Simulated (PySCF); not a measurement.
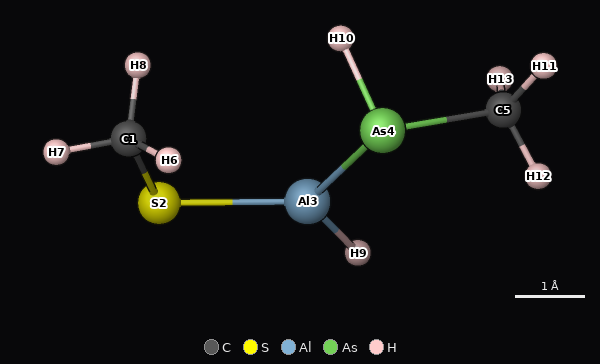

The input geometry of run A (ball-and-stick view, seen at a tilt; atoms are numbered from 1 in the order of the input). Sticks mark near contacts.

## Two runs on C2H8AlAsS

System: C2H8AlAsS, SMILES C[S][AlH][AsH]C.
Method of run A: TDDFT PBE0/def2-TZVPD, vertical, gas phase, core orbitals frozen in the response (PySCF 2.14.0).

The geometry comes from this level: PBE0-D3(BJ)/def2-SVP. Text and figures count atoms from 1; the logs count them from 0 in places.

The input, run A:
```
{"job": {"kind": "uv", "xc": "PBE0", "basis": "def2-TZVPD"}, "charge": 0, "multiplicity": 1}
C     -2.805446    -0.029893     0.157610
S     -2.218310    -0.291550    -1.554433
Al    -0.059719    -0.483439    -1.305958
As     0.844254    -0.438308     0.949620
C      2.717733     0.028829     0.484878
H     -2.343129    -0.734049     0.863289
H     -3.890676    -0.197323     0.157072
H     -2.607822     0.999355     0.486688
H      0.785010    -0.731924    -2.627858
H      0.333949     0.990209     1.142169
H      3.251240     0.283663     1.411083
H      3.193658    -0.859949     0.047197
H      2.805046     0.863776    -0.221747
```

The first line tells a small driver script what to run in PySCF; the rest is the geometry in Å.

Command:
```bash
OMP_NUM_THREADS=1 python <driver script> task.json out
```

Hardware: 1 CPU thread, shared host.

Output (run A):
```
coarse grid: 50136 points
cycle   1  E = -2956.9532237482  dE = -6.669e-01  |g| = 4.821e-01  |ddm| = 3.162e+00
cycle   2  E = -2956.9445190871  dE =  8.705e-03  |g| = 4.944e-01  |ddm| = 9.111e-01
cycle   3  E = -2956.9929388991  dE = -4.842e-02  |g| = 8.064e-02  |ddm| = 4.860e-01
cycle   4  E = -2956.9947122833  dE = -1.773e-03  |g| = 1.691e-02  |ddm| = 1.020e-01
cycle   5  E = -2956.9947922976  dE = -8.001e-05  |g| = 4.754e-03  |ddm| = 2.298e-02
cycle   6  E = -2956.9947977824  dE = -5.485e-06  |g| = 1.486e-03  |ddm| = 6.148e-03
final grid: 102104 points
cycle   7  E = -2956.9948036730  dE =  3.547e-07  |g| = 1.972e-03  |ddm| = 1.149e-02
cycle   8  E = -2956.9948027036  dE =  9.693e-07  |g| = 2.718e-03  |ddm| = 4.478e-03
cycle   9  E = -2956.9948047915  dE = -2.088e-06  |g| = 1.270e-04  |ddm| = 2.462e-03
cycle  10  E = -2956.9948047963  dE = -4.834e-09  |g| = 2.785e-05  |ddm| = 1.671e-04
cycle  11  E = -2956.9948047964  dE = -1.119e-10  |g| = 4.701e-06  |ddm| = 2.638e-05
converged SCF energy = -2956.9948047964

Static polarisability (au): isotropic 113.449, principal 85.994 113.432 140.923

Singlet excitations
state   eV       nm        f      main configurations
  1   4.3207    287.0   0.01784   H->L 0.95
  2   4.8851    253.8   0.06260   H-1->L 0.91
  3   5.1069    242.8   0.04637   H->L+1 0.76, H->L+2 0.16
  4   5.3192    233.1   0.04485   H->L+2 0.63, H->L+1 0.15, H-1->L+1 0.10
  5   5.4640    226.9   0.01714   H-2->L 0.58, H-1->L+1 0.13, H-1->L+2 0.11
  6   5.5257    224.4   0.04221   H-2->L 0.32, H-1->L+1 0.30, H-1->L+2 0.23
  7   5.8207    213.0   0.00180   H-1->L+2 0.44, H-1->L+1 0.42
  8   5.8735    211.1   0.00211   H-3->L 0.69, H->L+3 0.11
  9   5.9890    207.0   0.01344   H->L+3 0.61, H-1->L+3 0.17, H-3->L 0.13
 10   6.1013    203.2   0.02975   H-1->L+3 0.71, H->L+3 0.21

Triplet excitations (Tamm-Dancoff, eV): 3.7723 4.1339 4.5952 4.9240
```

Run B used a changed input.

The two runs side by side:

```tsv
quantity	run A	run B
outcome	converged	converged
total energy (hartree)	−2956.994805	−2956.614180
HOMO (eV)	−6.74	−6.67
LUMO (eV)	−1.30	−1.23
dipole moment (D)	1.60	1.83
lowest excitation (eV)	4.32	4.34
SCF iterations	11	11
strongest computed line (eV)	4.89	5.86
basis functions	289	112
wall time (shared host)	63 s	14 s
```

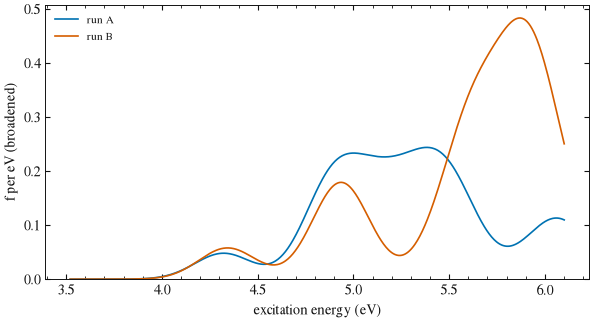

Absorption of the two runs from their computed states, each broadened by a Gaussian of 0.35 eV full width; the range ends where the shorter list of states ends.

What was changed in the input?

The change (lines with − go, lines with + come):
```diff
-"basis": "def2-TZVPD"
+"basis": "6-31G*"
```

The total energy of run B is 238.8 kcal/mol higher, which measures the change of settings and not a stability. The HOMO goes from −6.74 to −6.67 eV. The LUMO goes from −1.30 to −1.23 eV. The dipole moment goes from 1.60 to 1.83 D. The strongest computed line goes from 4.89 to 5.86 eV (the strongest in each run, whichever transition that is). The number of SCF iterations is the same. The basis functions go from 289 to 112.

Output (run B):
```
coarse grid: 50136 points
cycle   1  E = -2956.5756151449  dE = -6.543e-01  |g| = 3.576e-01  |ddm| = 3.210e+00
cycle   2  E = -2956.5679252768  dE =  7.690e-03  |g| = 3.826e-01  |ddm| = 9.317e-01
cycle   3  E = -2956.6132896025  dE = -4.536e-02  |g| = 5.324e-02  |ddm| = 5.145e-01
cycle   4  E = -2956.6141892577  dE = -8.997e-04  |g| = 8.182e-03  |ddm| = 8.004e-02
cycle   5  E = -2956.6142100826  dE = -2.082e-05  |g| = 4.540e-03  |ddm| = 1.764e-02
cycle   6  E = -2956.6142153942  dE = -5.312e-06  |g| = 7.492e-04  |ddm| = 6.076e-03
final grid: 102104 points
cycle   7  E = -2956.6141795162  dE =  9.993e-09  |g| = 8.528e-04  |ddm| = 1.874e-03
cycle   8  E = -2956.6141793988  dE =  1.173e-07  |g| = 1.073e-03  |ddm| = 1.912e-03
cycle   9  E = -2956.6141796861  dE = -2.873e-07  |g| = 6.713e-05  |ddm| = 1.096e-03
cycle  10  E = -2956.6141796873  dE = -1.175e-09  |g| = 7.956e-06  |ddm| = 7.008e-05
cycle  11  E = -2956.6141796873  dE = -2.547e-11  |g| = 2.484e-06  |ddm| = 1.474e-05
converged SCF energy = -2956.6141796873

Static polarisability (au): isotropic 94.696, principal 66.930 94.714 122.443

Singlet excitations
state   eV       nm        f      main configurations
  1   4.3423    285.5   0.02151   H->L 0.95
  2   4.9355    251.2   0.06670   H-1->L 0.92
  3   5.4777    226.3   0.01629   H-2->L 0.63, H->L+1 0.19, H->L+2 0.15
  4   5.5684    222.7   0.01691   H->L+2 0.47, H-2->L 0.27, H->L+1 0.17
  5   5.6388    219.9   0.07773   H->L+1 0.40, H->L+2 0.25, H-1->L+1 0.19
  6   5.8586    211.6   0.09339   H-1->L+1 0.46, H-1->L+2 0.20, H-3->L 0.11
  7   5.9867    207.1   0.08259   H-3->L 0.75, H->L+1 0.08
  8   6.1959    200.1   0.00348   H-1->L+2 0.67, H-1->L+1 0.25
  9   6.3634    194.8   0.01604   H->L+3 0.49, H-1->L+3 0.40
 10   6.4842    191.2   0.01247   H-1->L+3 0.51, H->L+3 0.46

Triplet excitations (Tamm-Dancoff, eV): 3.8200 4.1192 4.8398 5.0967
```

For both runs: Spin–orbit coupling is left out, which matters for the heavy atoms.

Hardware for the timed runs behind this: one thread of Arm Neoverse V2. The machines were shared with other jobs.
